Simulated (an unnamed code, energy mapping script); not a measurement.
# GdTe in the rock-salt structure: exchange couplings from total energies

Aim: the exchange couplings of GdTe in the rock-salt structure from the energies of a few collinear orders, and the ordering temperature that they give.

Method: PBE with U = 6 eV on Gd f, ortho-atomic projectors; plane waves, U on orthogonalised atomic orbitals unless named otherwise, collinear spin, no spin–orbit coupling, in the unnamed code.

In doubt: warnings of the run leave room for a lower electronic state (step 4), so energies may not be the lowest and differences between runs may mislead.

## 1. The structure

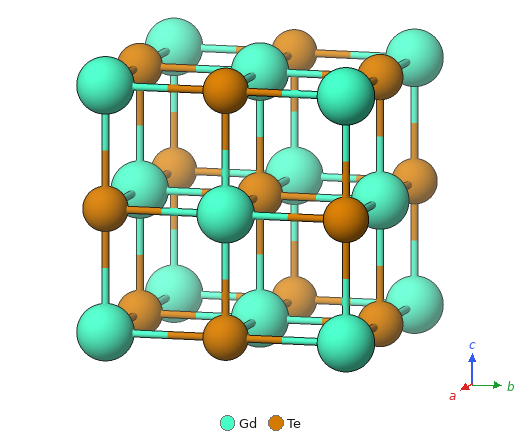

Start, viewed slightly off an axis; gadolinium teal, tellurium orange. This picture shows the conventional cell, with its axes. Some periodic images of atoms are drawn too.

This cell was built for the study (rocksalt prototype, lattice guessed from radii), not taken from an experiment; the compound need not form in this structure.

The cell was relaxed beforehand in the unnamed code under PBE with U = 6 eV on Gd f, ortho-atomic projectors, from parallel moments.

A Hubbard U penalises fractional filling of the shell. It raises the cost of virtual hops to the neighbours, so couplings that rest on such hops usually weaken.

## 2. Parallel start in cell A (4 atoms)

The parallel order is the zero of energy for this cell and mesh.

Input file input.yaml:

```yaml
crystal:
  lattice:
    - [0.0, -3.117913849, -3.117913849]
    - [0.0, 3.117913849, -3.117913849]
    - [6.235827698, 0.0, 0.0]
  atoms:
    - { symbol: Gd, position: [0.5, 0.5, 0.5], spin: 0.05 }
    - { symbol: Gd, position: [0.0, 0.0, 0.0], spin: 0.05 }
    - { symbol: Te, position: [0.5, 0.5, 0.0] }
    - { symbol: Te, position: [0.0, 0.0, 0.5] }
magnetization:
  spin_polarized: true
kpoints:
  mp_grid: { grid: [8, 8, 6] }
hamiltonian:
  xc: pbe
  hubbard:
    sites: [{ species: Gd, l: f, u_eff: 6.0 }]
    projectors: ortho-atomic
scf:
  occupations: { method: fermi_dirac, width: 0.05 }
  max_iter: 50
output:
  eigenvalues: true
```

On the command line:

```
dft run input.yaml --threads 4 --pin off --max-ram 8192MiB --backend cpu --events-out ev --progress --plain --runs-dir out
```

Numbers of over 12 decimals in the logs are rounded to 6 here.

The log of the run:

```text
Warning: where an SCF of this run starts from atoms to list the orders of its open shells, Gd (sites 0, 1, from 0) starts with 6.64 μB on its 4f shell, in the place of the 0.05 μB that the deck gives it: an open f shell starts with all that it can hold by Hund's first rule. To start from spheres of the given moment, type scf.initial_density.shell_occupations: []
band count auto-derived: 46 (N_el = 68.0; filled up to band 34; 41 by the electrons, moments and atoms)
Engine: dft, aarch64-unknown-linux-gnu
Pseudopotentials: kind: paw
Pseudopotential: Gd, paw, valence charge 18, recommended cutoff 420 eV (normal), Gd.paw
Pseudopotential: Te, paw, valence charge 16, recommended cutoff 420 eV (normal), Te.paw
Functional definition: PBE
  parameter kappa = 0.804
  parameter beta = 0.066725
  exchange = pbe_x(kappa = kappa, mu = beta*pi^2/3)
  correlation = pbe_c(beta = beta)
Crystal: 4 atoms, lattice volume = 121.242 Å³
Basis set: ecut = 420 eV, 2405 PW (Γ)
Bands: 46, of which v1, the nominal top of the filled ones, is band 34 counted from 1 (33 counted from 0)
Symmetry: 32 space group operations
Space group: Fm-3m (ITA 225), of the structure as read, at distance tolerance 4.9e-5 Å
Magnetic group: BNS 225.116 (UNI 1618), of the structure as read, at distance tolerance 4.9e-5 Å
k-points: 60 of 384
Non-local potential: Gd, projectors of the file, l = 0: 3, l = 1: 2, l = 2: 2, l = 3: 3
Non-local potential: Te, projectors of the file, l = 0: 2, l = 1: 2, l = 2: 2, l = 3: 2
PAW form: soft (Blöchl's): semilocal exchange-correlation on the pseudo side does not see the compensation charge
PAW one-centre angular grid: Gd, 590 points (default); XC on 64 Gauss nodes
PAW one-centre angular grid: Te, 590 points (default); XC on 64 Gauss nodes
Initial density: superposition of atomic densities (chi_scale 0.1, normalization cell, long waves kept (reshape's long-wave potential 0.00 eV rms))
Starting moments: Σ|m| = 0.1 μB on 2 of 4 sites
Initial wavefunctions: pseudopotential atomic-orbital guess
Functional: x = pbe(κ = 0.804, μ = 0.219515), c = pbe(β = 0.066725)
SCF iter   1: F=—  HF=-32611.030169 eV  |F-HF|=—  |Δ(HF+E_count)|=         —  Δρ=3.09e-2 (↑3.09e-2 ↓2.12e-2)  dr2=6.03e0  dr2_m=4.72e-2  M=13.279 μB ∫|m|=13.475 μB  β_m=0.30  ethr=3.10e-3  ⟨swp⟩=5.3  Hψ=18957  notcnv=0  defer=12
Mixer restart at iter 1: flushing history
preconditioner: auto → Kerker (q_TF=auto, 2.478 Å⁻¹)  [metal: Δε(μ)=0.005 eV  Ē_g=5.573 eV  σ=0.050 eV  W_gap=0.02  n_scr=36 (ndim 8)  ℏωp=19.1 eV  f_vac=0.000  D(μ)=11.26/eV (n_scr^D=128)]
spin=Collinear: Kerker preconditioning applied to the charge; magnetization (m = ρ↑ − ρ↓) channel mixes plain (no charge-response kernel on spin).
SCF iter   2: F=—  HF=-32619.294167 eV  |F-HF|=—  |Δ(HF+E_count)|=    8.26e0  Δρ=1.84e-2 (↑1.84e-2 ↓1.31e-2)  dr2=1.98e0  dr2_m=5.71e-2  M=13.431 μB ∫|m|=13.630 μB  β_m=0.60  ethr=3.10e-3  ⟨swp⟩=3.5  Hψ=11432  notcnv=0  defer=42
SCF iter   3: F=—  HF=-32628.441817 eV  |F-HF|=—  |Δ(HF+E_count)|=    9.15e0  Δρ=1.25e-2 (↑1.25e-2 ↓8.65e-3)  dr2=1.12e-1  dr2_m=1.12e-1  M=13.875 μB ∫|m|=14.033 μB  β_m=0.56  ethr=2.92e-3  ⟨swp⟩=5.7  Hψ=38044  notcnv=0  defer=196
automatic band count: the SCF goes on with 57 bands, as 46 were too few: the levels above may hold too much charge
SCF iter   4: F=—  HF=-32628.527378 eV  |F-HF|=—  |Δ(HF+E_count)|=   8.56e-2  Δρ=1.55e-2 (↑3.61e-3 ↓1.55e-2)  dr2=1.56e-1  dr2_m=9.21e-2  M=14.177 μB ∫|m|=14.305 μB  β_m=0.78  ethr=1.65e-4  ⟨swp⟩=3.4  Hψ=15680  notcnv=0  defer=797
SCF iter   5: F=—  HF=-32629.221306 eV  |F-HF|=—  |Δ(HF+E_count)|=   6.94e-1  Δρ=8.89e-3 (↑1.79e-3 ↓8.89e-3)  dr2=7.86e-2  dr2_m=2.66e-2  M=14.545 μB ∫|m|=14.677 μB  β_m=0.89  ethr=1.65e-4  ⟨swp⟩=3.0  Hψ=14324  notcnv=0  defer=798
SCF iter   6: F=—  HF=-32629.161752 eV  |F-HF|=—  |Δ(HF+E_count)|=   5.96e-2  Δρ=8.07e-3 (↑1.49e-3 ↓8.07e-3)  dr2=4.59e-2  dr2_m=2.23e-2  M=14.759 μB ∫|m|=14.935 μB  β_m=0.93  ethr=1.16e-4  ⟨swp⟩=3.0  Hψ=15188  notcnv=0  defer=790
SCF iter   7: F=—  HF=-32629.334707 eV  |F-HF|=—  |Δ(HF+E_count)|=   1.73e-1  Δρ=1.68e-3 (↑4.12e-4 ↓1.68e-3)  dr2=1.66e-3  dr2_m=9.48e-4  M=14.709 μB ∫|m|=14.876 μB  β_m=0.96  ethr=6.76e-5  ⟨swp⟩=2.7  Hψ=14171  notcnv=0  defer=781
SCF iter   8: F=—  HF=-32629.343882 eV  |F-HF|=—  |Δ(HF+E_count)|=   9.18e-3  Δρ=4.18e-4 (↑1.59e-4 ↓4.18e-4)  dr2=4.95e-4  dr2_m=3.71e-5  M=14.695 μB ∫|m|=14.861 μB  β_m=0.98  ethr=2.44e-6  ⟨swp⟩=2.0  Hψ=12177  notcnv=0  defer=781
SCF iter   9: F=—  HF=-32629.343876 eV  |F-HF|=—  |Δ(HF+E_count)|=   5.81e-6  Δρ=2.96e-4 (↑6.96e-5 ↓2.96e-4)  dr2=1.54e-4  dr2_m=2.21e-5  M=14.701 μB ∫|m|=14.870 μB  β_m=0.99  ethr=7.28e-7  ⟨swp⟩=2.0  Hψ=9336  notcnv=0  defer=781
[...]
SCF 1 converged in 13 iterations: F = -32629.343987 eV  dr2 = 8.72e-10
  greatest PAW one-centre occupation: 0.998 electrons in one spin orbital (limit 2), on the Gd atom at site 1 (counted from 0), in its partial waves of l = 0
Bands: 57, of which v1, the nominal top of the filled ones, is band 34 counted from 1 (33 counted from 0)
Starting moments: Σ|m| = 14 μB on 2 of 4 sites
[...]
Mixer restart at iter 1: flushing history
preconditioner: auto → Kerker (q_TF=auto, 2.478 Å⁻¹)  [metal: Δε(μ)=0.023 eV  Ē_g=10.321 eV  σ=0.050 eV  W_gap=0.12  n_scr=36 (ndim 8)  ℏωp=19.1 eV  f_vac=0.000  D(μ)=8.45/eV (n_scr^D=98)]
spin=Collinear: Kerker preconditioning applied to the charge; magnetization (m = ρ↑ − ρ↓) channel mixes plain (no charge-response kernel on spin).
SCF iter   2: F=—  HF=-32628.792508 eV  |F-HF|=—  |Δ(HF+E_count)|=   7.48e-1  Δρ=1.97e-2 (↑1.97e-2 ↓1.95e-2)  dr2=1.59e0  dr2_m=2.20e-1  M=14.117 μB ∫|m|=14.297 μB  β_m=0.55  ethr=3.10e-3  ⟨swp⟩=2.8  Hψ=9301  notcnv=0  defer=851
SCF iter   3: F=—  HF=-32628.864237 eV  |F-HF|=—  |Δ(HF+E_count)|=   7.17e-2  Δρ=1.20e-2 (↑7.18e-3 ↓1.20e-2)  dr2=9.06e-2  dr2_m=8.38e-2  M=14.383 μB ∫|m|=14.538 μB  β_m=0.68  ethr=2.33e-3  ⟨swp⟩=3.2  Hψ=11831  notcnv=0  defer=851
SCF iter   4: F=—  HF=-32629.241972 eV  |F-HF|=—  |Δ(HF+E_count)|=   3.78e-1  Δρ=7.43e-3 (↑1.32e-3 ↓7.43e-3)  dr2=5.83e-2  dr2_m=1.59e-2  M=14.586 μB ∫|m|=14.733 μB  β_m=0.84  ethr=1.33e-4  ⟨swp⟩=2.9  Hψ=14112  notcnv=0  defer=830
SCF iter   5: F=—  HF=-32629.341955 eV  |F-HF|=—  |Δ(HF+E_count)|=   1.00e-1  Δρ=8.07e-4 (↑6.57e-4 ↓8.07e-4)  dr2=1.96e-3  dr2_m=1.04e-4  M=14.690 μB ∫|m|=14.853 μB  β_m=0.77  ethr=8.57e-5  ⟨swp⟩=2.6  Hψ=13640  notcnv=0  defer=830
SCF iter   6: F=—  HF=-32629.343660 eV  |F-HF|=—  |Δ(HF+E_count)|=   1.70e-3  Δρ=3.05e-4 (↑2.32e-4 ↓3.05e-4)  dr2=2.78e-4  dr2_m=2.62e-5  M=14.695 μB ∫|m|=14.860 μB  β_m=0.88  ethr=2.88e-6  ⟨swp⟩=2.0  Hψ=12483  notcnv=0  defer=824
SCF iter   7: F=—  HF=-32629.343971 eV  |F-HF|=—  |Δ(HF+E_count)|=   3.11e-4  Δρ=9.65e-5 (↑5.27e-5 ↓9.65e-5)  dr2=1.13e-5  dr2_m=1.92e-6  M=14.704 μB ∫|m|=14.873 μB  β_m=0.94  ethr=4.08e-7  ⟨swp⟩=2.0  Hψ=10919  notcnv=0  defer=824
SCF iter   8: F=—  HF=-32629.343984 eV  |F-HF|=—  |Δ(HF+E_count)|=   1.36e-5  Δρ=2.45e-5 (↑1.96e-5 ↓2.45e-5)  dr2=8.27e-7  dr2_m=3.64e-7  M=14.706 μB ∫|m|=14.876 μB  β_m=0.97  ethr=1.67e-8  ⟨swp⟩=2.0  Hψ=10910  notcnv=0  defer=824
SCF iter   9: F=—  HF=-32629.343987 eV  |F-HF|=—  |Δ(HF+E_count)|=   2.83e-6  Δρ=6.14e-6 (↑6.14e-6 ↓5.09e-6)  dr2=3.29e-8  dr2_m=2.74e-8  M=14.707 μB ∫|m|=14.877 μB  β_m=0.99  ethr=1.22e-9  ⟨swp⟩=2.5  Hψ=11267  notcnv=0  defer=824
SCF iter  10: F=-32629.343987 eV  HF=-32629.343987 eV  |F-HF|=3.06e-9  |Δ(HF+E_count)|=   1.76e-7  Δρ=1.06e-6 (↑9.93e-7 ↓1.06e-6)  dr2=1.89e-9  dr2_m=7.57e-10  M=14.708 μB ∫|m|=14.878 μB  ethr=4.85e-11  ⟨swp⟩=8.9  Hψ=32746  notcnv=0
SCF 2 converged in 10 iterations: F = -32629.343987 eV  dr2 = 1.89e-9
an SCF from ferromagnetic starting moments (7.00, 7.00, 0.00, 0.00 Bohr magnetons, atom by atom) closed no lower than the state that the run had reached (+0.00 meV in free energy), which stands; the SCF set out from the atoms and, under a Hubbard term, can stand on another filling of the shells than the run's state, so that by this SCF it is not known whether that order lies lower
SCF converged after 13 iterations
Magnetization: 14.7079 μB (41.3540 up, 26.6460 down)
Absolute magnetization: 14.8796 μB (∫|ρ↑−ρ↓|, with the PAW one-centre terms)
Spin contamination: 0.0236 ħ² per cell (⟨S²⟩ above its minimum at these occupations)
Per-site moments (μB) at R_I (Å): [(7.175698, 1.286139), (7.175698, 1.286139), (-0.040444, 1.286139), (-0.040444, 1.286139)]
Free energy (F): -32629.343987 eV
Harris-Foulkes:  -32629.343987 eV  (|F-HF|=5.53e-10)
Internal energy: -32629.325352 eV  (E = F + TS)
E sigma→0 (E₀):  -32629.334670 eV
Entropy (-TS):   -0.018635 eV (-4.659 meV/atom)
Fermi energy:    13.008256 eV
--- Per-component energies (eV) ---
  E_band       = -560.153473
  E_kinetic    = 1173.893695
  E_local      = -6487.952191  (includes V_loc(G=0)·N_el)
  E_nonlocal   = -50.723925
  E_hartree    = 3265.114212
  E_xc         = -719.349238
  E_vxc        = -719.913789  (∫ρ·V_xc dr)
  E_hubbard    = 0.200397  (on-site DFT+U / exact-exchange correction)
  E_vhub       = -41.722322  (the Hubbard potential's part of the band-sum identity)
  E_paw        = -22220.451617  (= ΣΔE_a)
  E_vpaw       = -963.963327  (= ΣTr[D̂ρ^β])
  E_aug_tail   = -0.000401  (compensation charges beyond the density's cutoff)
  E_ewald      = -7590.056284
  E_smearing   = -0.018635  (= −TS)
  E_closure    = -0.000000  (closes the sum)
  Σ components = -32629.343987   (vs F -32629.343987, Δ=0.00e0)
--- Band table (eV; the first three rows and the last of 120) ---
  k-point 0 ↑: bands = [... 30 lower, 3.5526, 3.5547, 3.5551, 3.5551, 8.1337, 9.8442, 9.8442, 10.8996, ... 19 higher]
  k-point 1 ↑: bands = [... 30 lower, 3.5508, 3.5529, 3.5536, 3.5536, 8.0013, 9.8514, 9.8514, 10.0216, ... 19 higher]
  k-point 2 ↑: bands = [... 30 lower, 3.5458, 3.5479, 3.5496, 3.5496, 7.8636, 8.8604, 9.8968, 9.8968, ... 19 higher]
  k-point 59 ↓: bands = [... 30 lower, 14.7855, 14.7855, 14.7900, 14.7900, 14.7931, 14.7931, 14.7931, 14.7931, ... 19 higher]
Occupation matrices written to <dir>
```

Wall time 31 s (4 threads of Arm Neoverse V2, shared host); peak memory 1 GiB; 1.9 min of CPU time.

In the SCF lines HF is the Harris–Foulkes energy and dr2 the Hartree energy of the density residual, in eV; the loop may stop once dr2 is under the threshold and the program's other checks hold. Hψ counts applications of the Hamiltonian.

The run ends ferromagnetic.

## 3. Compensated +− start in cell A (4 atoms)

This order reverses 8 of the 12 neighbours at 4.41 Å and 0 of the 6 neighbours at 6.24 Å, counted for an average magnetic atom.

input.yaml, as its differences from that of step 2:

```diff
@@ -7,3 +7,3 @@
     - { symbol: Gd, position: [0.5, 0.5, 0.5], spin: 0.05 }
-    - { symbol: Gd, position: [0.0, 0.0, 0.0], spin: 0.05 }
+    - { symbol: Gd, position: [0.0, 0.0, 0.0], spin: -0.05 }
     - { symbol: Te, position: [0.5, 0.5, 0.0] }
```

The log of the run:

```text
[...]
Crystal: 4 atoms, lattice volume = 121.242 Å³
Basis set: ecut = 420 eV, 2405 PW (Γ)
Bands: 46, of which v1, the nominal top of the filled ones, is band 34 counted from 1 (33 counted from 0)
Symmetry: 16 space group operations
[...]
k-points: 60 of 384
[...]
Starting moments: Σ|m| = 0.1 μB on 2 of 4 sites
Starting magnetic order: antiferromagnet; a translation exchanges its spin sublattices: spin-degenerate at every k-point
[...]
the translation (0.5, 0.5, 0.5) carries every atom to within crystal.symmetry.tolerance of an atom of its element with the starting moment reversed, but both spin channels are solved: the dense FFT box has an odd point count along it
SCF iter   1: F=—  HF=-32611.051015 eV  |F-HF|=—  |Δ(HF+E_count)|=         —  Δρ=2.65e-2 (↑2.65e-2 ↓2.65e-2)  dr2=6.03e0  dr2_m=4.94e-2  M=0.000 μB ∫|m|=13.527 μB  β_m=0.30  ethr=3.10e-3  ⟨swp⟩=5.1  Hψ=19099  notcnv=0  defer=3
[...]
SCF iter  13: F=-32629.332312 eV  HF=-32629.332312 eV  |F-HF|=2.67e-9  |Δ(HF+E_count)|=   2.62e-8  Δρ=8.97e-7 (↑8.94e-7 ↓8.97e-7)  dr2=4.42e-9  dr2_m=2.31e-11  M=-0.000 μB ∫|m|=14.699 μB  ethr=8.53e-11  ⟨swp⟩=6.0  Hψ=17204  notcnv=0
SCF 1 converged in 13 iterations: F = -32629.332312 eV  dr2 = 4.42e-9
[...]
Bands: 50, of which v1, the nominal top of the filled ones, is band 34 counted from 1 (33 counted from 0)
Starting moments: Σ|m| = 14 μB on 2 of 4 sites
[...]
SCF 2 converged in 10 iterations: F = -32629.332312 eV  dr2 = 8.50e-9
[...]
an SCF from antiferromagnetic starting moments (7.00, -7.00, 0.00, 0.00 Bohr magnetons, atom by atom) closed no lower than the state that the run had reached (+0.00 meV in free energy), which stands
SCF converged after 13 iterations
Magnetization: -0.0000 μB (34.0000 up, 34.0000 down)
Absolute magnetization: 14.7000 μB (∫|ρ↑−ρ↓|, with the PAW one-centre terms)
[...]
Per-site moments (μB) at R_I (Å): [(7.153143, 1.286139), (-7.153147, 1.286139), (0.014047, 1.286139), (-0.014047, 1.286139)]
Free energy (F): -32629.332312 eV
[...]
Internal energy: -32629.306711 eV  (E = F + TS)
E sigma→0 (E₀):  -32629.319511 eV
Entropy (-TS):   -0.025601 eV (-6.400 meV/atom)
Fermi energy:    12.986681 eV
[...]
--- Band table (eV; the first three rows and the last of 120) ---
  k-point 0 ↑: bands = [... 30 lower, 10.8105, 10.8105, 10.8105, 11.1291, 12.7413, 12.7413, 12.8604, 13.2614, ... 8 higher]
  k-point 1 ↑: bands = [... 30 lower, 10.0227, 10.6212, 10.6212, 11.1979, 12.7074, 13.0880, 13.0880, 13.2968, ... 8 higher]
  k-point 2 ↑: bands = [... 30 lower, 9.9141, 10.3004, 10.3004, 11.3821, 12.3714, 13.3794, 13.8041, 13.8041, ... 8 higher]
  k-point 59 ↓: bands = [... 30 lower, 8.6536, 8.7196, 8.7196, 13.4324, 13.4324, 14.1389, 14.1870, 14.1870, ... 8 higher]
Occupation matrices written to <dir>
```

Elapsed: 25 s, on 4 threads; peak memory 0.95 GiB; 97 s of CPU time.

The run ends antiferromagnetic, 7.58 meV a magnetic atom above the parallel order of its cell (energies taken at zero occupation width, not the printed F).

## 4. Run 3 (parallel; cell B, 4 atoms)

The parallel order again, as the reference for this cell.

This run holds the same structure in another cell (c 6.236 → 7.637 Å, α 90.0 → 73.2°, β 90.0 → 73.2°, γ 90.0 → 60.0°).

input.yaml, the sections that differ from step 3:

```yaml
crystal:
  lattice:
    - [0.0, -3.117913849, -3.117913849]
    - [-3.117913849, 0.0, -3.117913849]
    - [3.117913849, 3.117913849, -6.235827698]
  atoms:
    - { symbol: Gd, position: [0.5, 0.5, 0.5], spin: 0.05 }
    - { symbol: Gd, position: [0.0, 0.0, 0.0], spin: 0.05 }
    - { symbol: Te, position: [0.75, 0.75, 0.75] }
    - { symbol: Te, position: [0.25, 0.25, 0.25] }
kpoints:
  mp_grid: { grid: [10, 10, 10] }
# magnetization, hamiltonian, scf, output: as in step 3
```

The log of the run:

```text
[...]
Crystal: 4 atoms, lattice volume = 121.242 Å³
Basis set: ecut = 420 eV, 2413 PW (Γ)
Bands: 46, of which v1, the nominal top of the filled ones, is band 34 counted from 1 (33 counted from 0)
Symmetry: 24 space group operations
[...]
k-points: 116 of 1000
[...]
Starting moments: Σ|m| = 0.1 μB on 2 of 4 sites
[...]
k-point 1 ↑: bands = [... 30 lower, 3.5547, 3.5555, 3.5570, 3.6036, 6.8611, 8.8281, 8.8281, 10.6683, ... 19 higher]
  k-point 2 ↑: bands = [... 30 lower, 3.5528, 3.5556, 3.5569, 3.5857, 7.0760, 8.9177, 8.9177, 10.1500, ... 19 higher]
  k-point 115 ↓: bands = [... 30 lower, 14.7549, 14.7549, 14.7691, 14.7691, 14.7894, 14.7894, 14.8613, 14.8613, ... 19 higher]
Occupation matrices written to <dir>
[key lines of the parts left out:]
SCF converged after 13 iterations
Magnetization: 14.6414 μB (41.3207 up, 26.6793 down)
Free energy (F): -32629.341042 eV
Fermi energy:    13.012153 eV
```

Run time: 63 s. Hardware: 4 threads; peak memory 1.5 GiB; 3.9 min of CPU time.

The run ends ferromagnetic. For each magnetic atom its energy differs from the parallel run of the first cell by 1.78 meV, an error that one common reference would have brought in.

## 5. Run 4 (compensated +−; cell B, 4 atoms)

This order reverses 6 of the 12 neighbours at 4.41 Å and 6 of the 6 neighbours at 6.24 Å, counted for an average magnetic atom.

input.yaml, as its differences from that of step 4:

```diff
@@ -7,3 +7,3 @@
     - { symbol: Gd, position: [0.5, 0.5, 0.5], spin: 0.05 }
-    - { symbol: Gd, position: [0.0, 0.0, 0.0], spin: 0.05 }
+    - { symbol: Gd, position: [0.0, 0.0, 0.0], spin: -0.05 }
     - { symbol: Te, position: [0.75, 0.75, 0.75] }
```

The log of the run:

```text
[...]
Crystal: 4 atoms, lattice volume = 121.242 Å³
Basis set: ecut = 420 eV, 2413 PW (Γ)
Bands: 46, of which v1, the nominal top of the filled ones, is band 34 counted from 1 (33 counted from 0)
Symmetry: 12 space group operations
[...]
k-points: 116 of 1000
[...]
Starting moments: Σ|m| = 0.1 μB on 2 of 4 sites
[...]
k-point 1 ↑: bands = [... 30 lower, 10.5998, 10.7120, 10.7120, 12.7627, 12.7627, 12.7772, 13.5121, 13.5121, ... 8 higher]
  k-point 2 ↑: bands = [... 30 lower, 10.1317, 10.4729, 10.4729, 12.8383, 12.8593, 12.8593, 13.8320, 13.8320, ... 8 higher]
  k-point 115 ↓: bands = [... 30 lower, 8.6763, 9.1508, 9.1638, 13.0068, 13.0677, 14.3234, 14.6458, 14.7850, ... 8 higher]
Occupation matrices written to <dir>
[key lines of the parts left out:]
SCF converged after 13 iterations
Magnetization: 0.0000 μB (34.0000 up, 34.0000 down)
Free energy (F): -32629.394622 eV
Fermi energy:    12.975468 eV
```

Run time: 32 s. Hardware: 4 threads; peak memory 1.3 GiB; 2.1 min of CPU time.

The run ends antiferromagnetic, 27.13 meV a magnetic atom below the parallel order of its cell (energies taken at zero occupation width, not the printed F).

(Continued in part 2 of 2.)

[Logs and program files are shortened in this print: banners, set-up blocks, solver, clock and traceback lines can be left out without a mark of their own.]

[Logs are printed without paths, hosts, clocks, repeated set-up lines and the standing remarks that a program may print on its own settings, such as how far it seeks lower states.]

[Hosts, paths, dates, database ids (printed as entryN), source tags and the programs' standing remarks are cut or masked in the printed files.]

[Where a cell is said to come from a database of computed structures, the database is the Materials Project.]
